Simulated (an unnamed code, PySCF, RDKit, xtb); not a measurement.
# Which structure has the formula C4H2Mg?, part 2 of 3

Given the formula C4H2Mg and nothing else, which arrangement of the atoms is the most stable in the gas at 298.15 K, and what are its properties?

xtb, the unnamed code and PySCF; isolated molecules.

## Step 6: The relaxed candidates

| label | spin | r2SCAN-D4/def2-SVP (kcal/mol) | PBE0-D3(BJ)/def2-SVP, relaxed (kcal/mol) | time | note |
| --- | --- | --- | --- | --- | --- |
| c577a | singlet | 1.4 | 0.0 | 16 s | same minimum as c490a |
| c490a | singlet | 0.0 | 0.0 | 11 s |  |
| c748a | singlet | 6.0 | 5.8 | 17 s |  |
| c588a | singlet | 7.2 | 5.8 | 17 s | same minimum as c748a |
| c985a | singlet | 15.8 | 14.8 | 20 s |  |
| c135a | singlet | 18.5 | 17.7 | 21 s |  |

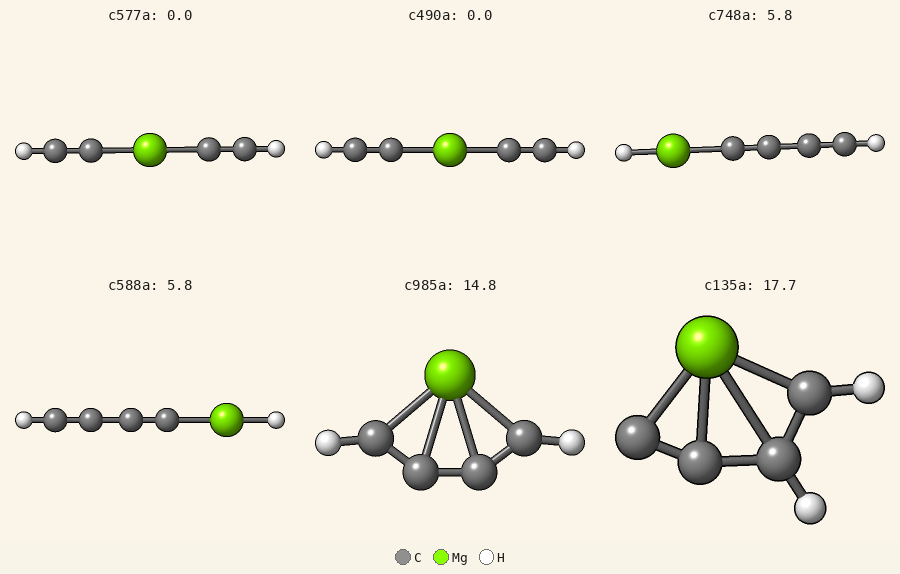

The relaxed structures, with energies at PBE0-D3(BJ)/def2-SVP in kcal/mol.

## Step 7: Vibrations and thermal terms

The lowest few in one piece go on as finalists (c135a drops out). Harmonic vibrations at PBE0-D3(BJ)/def2-SVP test each finalist and give the zero-point energy and the thermal terms. The first, c490a:

The input, input.yaml:

```yaml
crystal:
  periodic: [false, false, false]
  atoms:
    - {symbol: C, position_ang: [0.000000, 0.000000, -3.244922]}
    - {symbol: C, position_ang: [0.000000, 0.000000, -2.020019]}
    - {symbol: C, position_ang: [0.000000, 0.000000, 2.020019]}
    - {symbol: C, position_ang: [0.000000, 0.000000, 3.244922]}
    - {symbol: Mg, position_ang: [0.000000, 0.000000, 0.000000]}
    - {symbol: H, position_ang: [0.000000, 0.000000, -4.321674]}
    - {symbol: H, position_ang: [0.000000, 0.000000, 4.321674]}
basis:
  gaussian:
    orbitals: def2-SVP
hamiltonian:
  xc: pbe0
  dispersion: d3bj
scf:
  lower_state_search: off
phonons: {}
```

On the command line:

```sh
$ dft run input.yaml --threads 1 --pin off --max-ram 2610MiB --events-out events.jsonl --progress --plain --runs-dir runs
```

The log of the run, shortened:

```text
Warning: RAYON_NUM_THREADS=1 ignored (pool sized by the plan → 1); use --threads N
Functional definition: PBE0
  name "PBE0"
[...]
919 factors; integrals over basis functions are off by at most 2.3e-4 eV
[...]
mean field -9608.13228810 eV, -353.0923489619 hartree, gradient 5.5e-7 eV, S^2 0.000000; 0 other end points of the search recorded, 0 dependent functions left out
[...]
Atom 5 at     0.000000     0.000000    -4.321674 Å, force    -0.000000    -0.000000     0.000197 eV/Å
Atom 6 at     0.000000     0.000000     4.321674 Å, force    -0.000000     0.000000    -0.000197 eV/Å
Dipole moment:     0.000000    -0.000000     0.000000 e Å
Vibrations: 77.67 77.67 191.95 191.95 268.40 268.40 377.39 642.25 751.01 751.01 752.40 752.40 2097.23 2100.00 3461.15 3461.27 cm⁻¹, zero-point energy 1.005647 eV
Checks for a lower state left out: stability, starts, cluster_reference, orbital_swaps, neighbouring_geometries, increment
```

Wall time 40 s (1 thread of Intel Xeon 6975P-C (Granite Rapids), shared host).

## Step 8: Zero-point energy and free-energy terms

At 298.15 K and 1 atm, ideal gas, rigid rotor and harmonic oscillator:

| label | SMILES | spin | point group | lowest mode (cm⁻¹) | zero-point (kcal/mol) | G − E (kcal/mol) |
| --- | --- | --- | --- | --- | --- | --- |
| c490a | C#[C][Mg][C]#C | singlet | D∞h | 78 | 23.2 | 5.9 |
| c748a | C#CC#[C][MgH] | singlet | C∞v | 94 | 21.5 | 4.4 |
| c985a | [C]1[C][CH][Mg][CH]1 ‡ | singlet | C2v | 253 | 24.1 | 7.1 |

‡ marks the bonded skeleton alone, with all bonds drawn single: no Lewis structure was assigned that passes a check against the bond lengths.

## Step 9: Energies at the top level

Single points at CCSD(T)/def2-SVP + MP2/def2-TZVPP - MP2/def2-SVP on the refined geometries decide the order.

c490a, CCSD(T)/def2-SVP:

The input, input.yaml:

```yaml
basis:
  gaussian:
    orbitals: def2-SVP
crystal:
  periodic: [false, false, false]
  atoms:
    - symbol: C
      position_ang: [0.000000, 0.000000, -3.244922]
    - symbol: C
      position_ang: [0.000000, 0.000000, -2.020019]
    - symbol: C
      position_ang: [0.000000, 0.000000, 2.020019]
    - symbol: C
      position_ang: [0.000000, 0.000000, 3.244922]
    - symbol: Mg
      position_ang: [0.000000, 0.000000, 0.000000]
    - symbol: H
      position_ang: [0.000000, 0.000000, -4.321674]
    - symbol: H
      position_ang: [0.000000, 0.000000, 4.321674]
correlation:
  method: ccsd_t
  frozen_orbitals: {Mg: 1, H: 0, C: 1}
```

On the command line:

```sh
$ dft run input.yaml --threads 1 --pin off --max-ram 2610MiB --events-out events.jsonl --progress --plain --runs-dir runs
```

The log of the run, shortened:

```text
Warning: RAYON_NUM_THREADS=1 ignored (pool sized by the plan → 1); use --threads N
Functional definition: HF
  name "HF"
[...]
830 factors; integrals over basis functions are off by at most 1.4e-3 eV
[...]
mean field -9577.05729103 eV, -351.9503638829 hartree, gradient 2.5e-6 eV, S^2 0.000000; 0 other end points of the search recorded, 0 dependent functions left out
5 core orbitals not correlated: weight in the atoms' cores, before any rotation towards them, 1.000 or more for the frozen orbitals, at most 0.000 for the correlated occupied ones
reference -9577.05729103 eV, -351.9503638829 hartree; 14, 14 occupied and 65, 65 virtual orbitals, 830 factors
second order -14.37926278 eV of doubles, -0.00000000 eV of singles
cycle   1  -14.39488995 eV  change   -1.6e-2 eV  update   1.1e-1
[...]
cycle   9  -15.04228590 eV  change   -2.6e-6 eV  update   1.3e-5
perturbative correction -0.70212459 eV, -0.0258026027 hartree
Total energy: -9592.80170152 eV, -352.5289602964 hartree
```

Run time: 4.2 s. Hardware: 1 thread of Intel Xeon 6975P-C (Granite Rapids), shared host.

## Step 10: c490a at MP2/def2-TZVPP

The input, input.yaml:

```yaml
basis:
  gaussian:
    orbitals: def2-TZVPP
crystal:
  periodic: [false, false, false]
  atoms:
    - {symbol: C, position_ang: [0.000000, 0.000000, -3.244922]}
    - {symbol: C, position_ang: [0.000000, 0.000000, -2.020019]}
    - {symbol: C, position_ang: [0.000000, 0.000000, 2.020019]}
    - {symbol: C, position_ang: [0.000000, 0.000000, 3.244922]}
    - {symbol: Mg, position_ang: [0.000000, 0.000000, 0.000000]}
    - {symbol: H, position_ang: [0.000000, 0.000000, -4.321674]}
    - {symbol: H, position_ang: [0.000000, 0.000000, 4.321674]}
total_charge: 0
correlation:
  method: mp2
  frozen_orbitals: {Mg: 1, H: 0, C: 1}
```

On the command line:

```sh
$ dft run input.yaml --threads 1 --pin off --max-ram 2610MiB --events-out events.jsonl --progress --plain --runs-dir runs
```

The log of the run, shortened:

```text
Warning: RAYON_NUM_THREADS=1 ignored (pool sized by the plan → 1); use --threads N
[... 2 set-up lines as earlier in the session ...]
[...]
1206 factors; integrals over basis functions are off by at most 1.2e-3 eV
[...]
mean field -9583.81716227 eV, -352.1987845689 hartree, gradient 1.6e-6 eV, S^2 0.000000; 0 other end points of the search recorded, 0 dependent functions left out
5 core orbitals not correlated: weight in the atoms' cores, before any rotation towards them, 1.000 or more for the frozen orbitals, at most 0.000 for the correlated occupied ones
reference -9583.81716227 eV, -352.1987845689 hartree; 14, 14 occupied and 165, 165 virtual orbitals, 1206 factors
second order -21.55043491 eV of doubles, -0.00000000 eV of singles
Total energy: -9605.36759718 eV, -352.9907484444 hartree
```

It took 5.4 s on 1 thread of Intel Xeon 6975P-C (Granite Rapids), shared host.

## Step 11: c748a at CCSD(T)/def2-SVP

The input, input.yaml:

```yaml
crystal:
  periodic: [false, false, false]
  atoms:
    - {symbol: C, position_ang: [0.000000, 0.000000, -2.852377]}
    - {symbol: C, position_ang: [0.000000, 0.000000, -1.634443]}
    - {symbol: C, position_ang: [0.000000, 0.000000, -0.263285]}
    - {symbol: C, position_ang: [0.000000, 0.000000, 0.970664]}
    - {symbol: Mg, position_ang: [0.000000, 0.000000, 3.007998]}
    - {symbol: H, position_ang: [0.000000, 0.000000, -3.926594]}
    - {symbol: H, position_ang: [0.000000, 0.000000, 4.698037]}
basis:
  gaussian:
    orbitals: def2-SVP
correlation:
  method: ccsd_t
  frozen_orbitals: {Mg: 1, H: 0, C: 1}
```

On the command line:

```sh
$ dft run input.yaml --threads 1 --pin off --max-ram 2610MiB --events-out events.jsonl --progress --plain --runs-dir runs
```

The log of the run, shortened:

```text
Warning: RAYON_NUM_THREADS=1 ignored (pool sized by the plan → 1); use --threads N
[... 2 set-up lines as earlier in the session ...]
[...]
832 factors; integrals over basis functions are off by at most 1.3e-3 eV
[...]
mean field -9576.44420733 eV, -351.9278334724 hartree, gradient 1.9e-6 eV, S^2 0.000000; 0 other end points of the search recorded, 0 dependent functions left out; unrestricted orbitals would lower it
5 core orbitals not correlated: weight in the atoms' cores, before any rotation towards them, 1.000 or more for the frozen orbitals, at most 0.000 for the correlated occupied ones
reference -9576.44420733 eV, -351.9278334724 hartree; 14, 14 occupied and 65, 65 virtual orbitals, 832 factors
second order -14.55939936 eV of doubles, -0.00000000 eV of singles
cycle   1  -14.40406814 eV  change    1.6e-1 eV  update   1.2e-1
[...]
cycle  10  -15.12171260 eV  change    3.2e-5 eV  update   1.6e-5
perturbative correction -0.74519241 eV, -0.0273853159 hartree
Total energy: -9592.31111234 eV, -352.5109314764 hartree
```

Run time: 4.8 s. Hardware: 1 thread of Intel Xeon 6975P-C (Granite Rapids), shared host.

For c748a, c985a the log finds that unrestricted Hartree-Fock orbitals lie lower, a sign to watch the closed-shell reference there.

## Step 12: The ranking

Energies in kcal/mol from c490a; G adds the thermal terms to the CCSD(T)/def2-SVP + MP2/def2-TZVPP - MP2/def2-SVP energy. The columns left of the relaxed level are at the tight-binding geometries.

| label | SMILES | spin | GFN2-xTB | HF/STO-3G | r2SCAN-D4/def2-SVP | PBE0-D3(BJ)/def2-SVP | HF/def2-SVP | MP2/def2-SVP | CCSD(T)/def2-SVP + MP2/def2-TZVPP - MP2/def2-SVP | G | share at equilibrium | T1 |
| --- | --- | --- | --- | --- | --- | --- | --- | --- | --- | --- | --- | --- |
| c490a | C#[C][Mg][C]#C | singlet | 0.0 | 0.0 | 0.0 | 0.0 | 0.0 | 0.0 | 0.0 | 0.0 | 100.0 % | 0.013 |
| c748a | C#CC#[C][MgH] | singlet | -22.8 | 20.0 | 6.0 | 5.8 | 14.1 | 10.0 | 15.0 | 13.5 | < 0.1 % | 0.013 |
| c985a | [C]1[C][CH][Mg][CH]1 ‡ | singlet | -11.4 | 102.1 | 15.8 | 14.8 | 51.7 | 25.0 | 25.2 | 26.3 | < 0.1 % | 0.017 |

‡ marks the bonded skeleton alone, with all bonds drawn single: no Lewis structure was assigned that passes a check against the bond lengths.

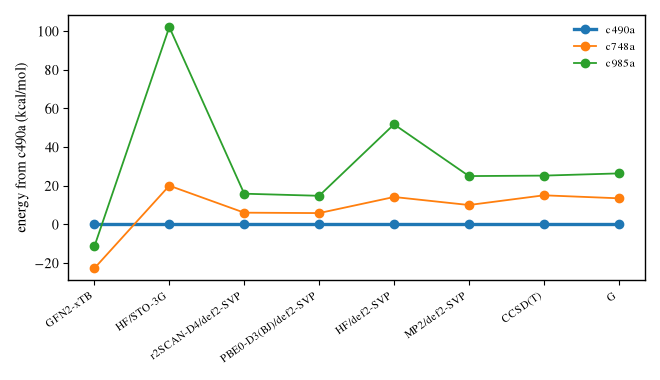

The finalists at each level, measured from c490a.

Lowest found: c490a, `C#[C][Mg][C]#C`, a singlet of point group D∞h. Bond lengths: C1–C2 1.225 Å, C3–C4 1.225 Å, C2–Mg5 2.020 Å, C3–Mg5 2.020 Å, C1–H6 1.077 Å, C4–H7 1.077 Å. Angles: C1–C2–Mg5 180.0°, C4–C3–Mg5 180.0°, C2–Mg5–C3 180.0°, C2–C1–H6 180.0°, C3–C4–H7 180.0°.

```xyz
7

C     0.0000    0.0000   -3.2449
C     0.0000    0.0000   -2.0200
C     0.0000    0.0000    2.0200
C     0.0000    0.0000    3.2449
Mg    0.0000    0.0000    0.0000
H     0.0000    0.0000   -4.3217
H     0.0000    0.0000    4.3217
```

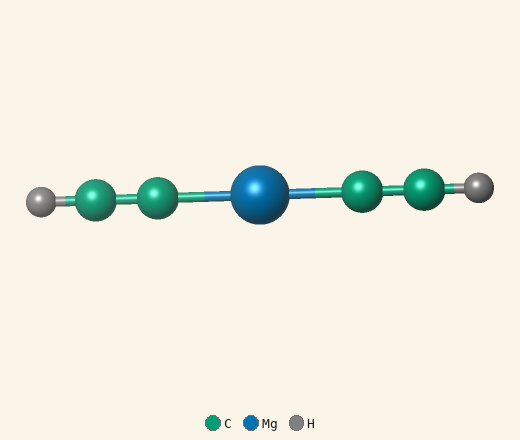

The lowest structure found, seen from a chosen angle (carbon teal, magnesium blue, hydrogen grey).

## Step 13: Density, orbitals and dipole (PBE0/def2-TZVPD)

The input, input.yaml:

```yaml
crystal:
  periodic: [false, false, false]
  atoms:
    - {symbol: C, position_ang: [0.000000, 0.000000, -3.244922]}
    - {symbol: C, position_ang: [0.000000, 0.000000, -2.020019]}
    - {symbol: C, position_ang: [0.000000, 0.000000, 2.020019]}
    - {symbol: C, position_ang: [0.000000, 0.000000, 3.244922]}
    - {symbol: Mg, position_ang: [0.000000, 0.000000, 0.000000]}
    - {symbol: H, position_ang: [0.000000, 0.000000, -4.321674]}
    - {symbol: H, position_ang: [0.000000, 0.000000, 4.321674]}
basis:
  gaussian:
    orbitals: def2-TZVPD
hamiltonian:
  xc: pbe0
output: {forces: true, orbitals: {seedname: orbitals}}
```

On the command line:

```sh
$ dft run input.yaml --threads 1 --pin off --max-ram 2610MiB --events-out events.jsonl --progress --plain --runs-dir runs
```

The log of the run, shortened:

```text
Warning: RAYON_NUM_THREADS=1 ignored (pool sized by the plan → 1); use --threads N
[... 2 set-up lines as earlier in the session ...]
[...]
1106 factors; their error is unknown
[...]
mean field -9614.75717471 eV, -353.3358090541 hartree, gradient 6.5e-6 eV, S^2 0.000000; 0 other end points of the search recorded, 0 dependent functions left out
[...]
reference -9614.75721831 eV, -353.3358106563 hartree; 19, 19 occupied and 182, 182 virtual orbitals, 1106 factors
[...]
Atom 2 at     0.000000     0.000000     2.020019 Å, force     0.000000     0.000000     0.907194 eV/Å
Atom 3 at     0.000000     0.000000     3.244922 Å, force    -0.000000    -0.000000    -0.663507 eV/Å
Atom 4 at     0.000000     0.000000     0.000000 Å, force     0.000000    -0.000000     0.000000 eV/Å
Atom 5 at     0.000000     0.000000    -4.321674 Å, force    -0.000000    -0.000000     0.361206 eV/Å
Atom 6 at     0.000000     0.000000     4.321674 Å, force    -0.000000    -0.000000    -0.361206 eV/Å
Dipole moment:     0.000000    -0.000000    -0.000000 e Å
```

Wall time 5.7 s (1 thread of Intel Xeon 6975P-C (Granite Rapids), shared host).

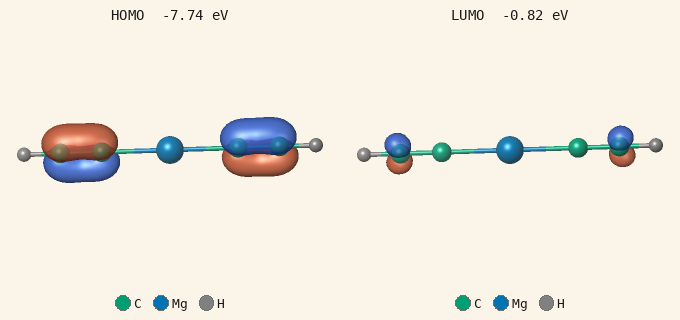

Frontier orbitals of this run, surfaces at ±0.2 Å^-3/2.

## Step 14: Frequencies after a tight-binding relaxation (GFN2-xTB)

The input, start.xyz:

```xyz
7
c490a
C      0.000000     0.000000    -3.244922
C      0.000000     0.000000    -2.020019
C      0.000000     0.000000     2.020019
C      0.000000     0.000000     3.244922
Mg     0.000000     0.000000     0.000000
H      0.000000     0.000000    -4.321674
H      0.000000     0.000000     4.321674
```

On the command line:

```sh
$ xtb start.xyz --gfn 2 --ohess tight
```

The log of the run, shortened:

```text
[...]
         ::                     SUMMARY                     ::
         :::::::::::::::::::::::::::::::::::::::::::::::::::::
         :: total energy              -9.925709859785 Eh    ::
         :: gradient norm              0.000355761522 Eh/a0 ::
         :: HOMO-LUMO gap              3.445396948181 eV    ::
         ::.................................................::
         :: SCC energy               -10.196886778520 Eh    ::
         :: -> isotropic ES            0.036993101173 Eh    ::
         :: -> anisotropic ES          0.006987855544 Eh    ::
         :: -> anisotropic XC          0.012897644390 Eh    ::
         :: -> dispersion             -0.003052913411 Eh    ::
         :: repulsion energy           0.271176918735 Eh    ::
         :: add. restraining           0.000000000000 Eh    ::
         :: total charge               0.000000000000 e     ::
         :::::::::::::::::::::::::::::::::::::::::::::::::::::
[...]
          | TOTAL ENERGY               -9.925709859778 Eh   |
          | TOTAL ENTHALPY             -9.882886216330 Eh   |
          | TOTAL FREE ENERGY          -9.921107246819 Eh   |
          | GRADIENT NORM               0.000355704068 Eh/α |
[...]
```

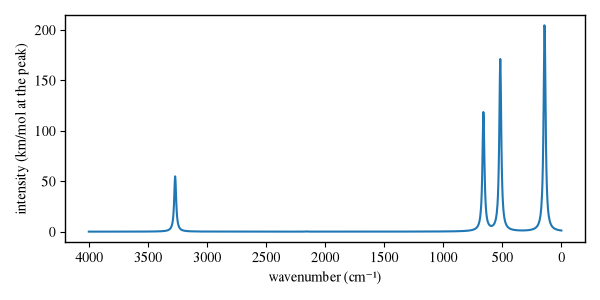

Harmonic infrared spectrum, unscaled, lines broadened by 10 cm⁻¹.

[end of part 2 of 3]
